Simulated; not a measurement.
# Li on Ag(111): the work function

The potential energy of an electron, averaged over planes parallel to the surface, for a clean slab of Ag(111) and one with Li on its upper face (PBE). Zero is each slab's Fermi level.

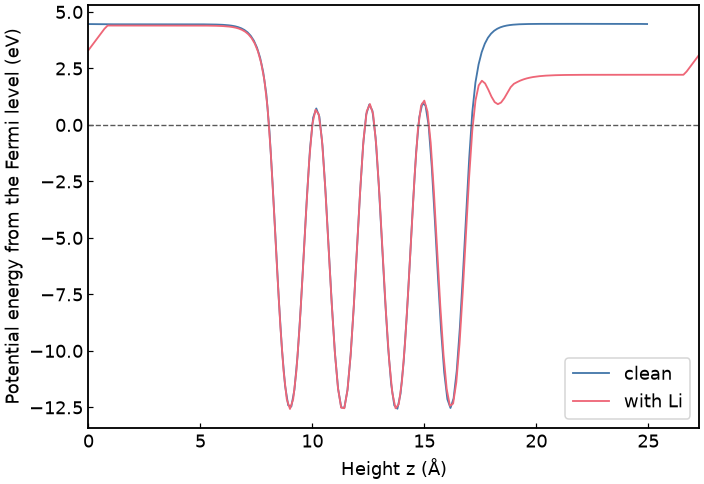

There is one Li atom to 29.0 Å² of surface. Li lowers the work function of the covered face from 4.47 to 2.22 eV; the bare lower face of the same slab stays at 4.39 eV. A drop means that the layer carries a dipole with its positive end outwards, of 0.36 e Å for each adsorbate. The slopes at the cell's edges are the counter-step of the dipole correction.

Values given without a source come from calculations.

Measured cost of the runs behind these results (PBE, cutoff 420 eV), all on 4 threads of Arm Neoverse V2, shared host:

| run | formula | atoms | k-mesh | wall time |
| --- | --- | --- | --- | --- |
| relaxation of atoms | Ag | 4 | 12×12×1 | 8.3 s |
| relaxation of atoms and DOS | LiAg16 | 17 | 6×6×1 | 1.8 min |
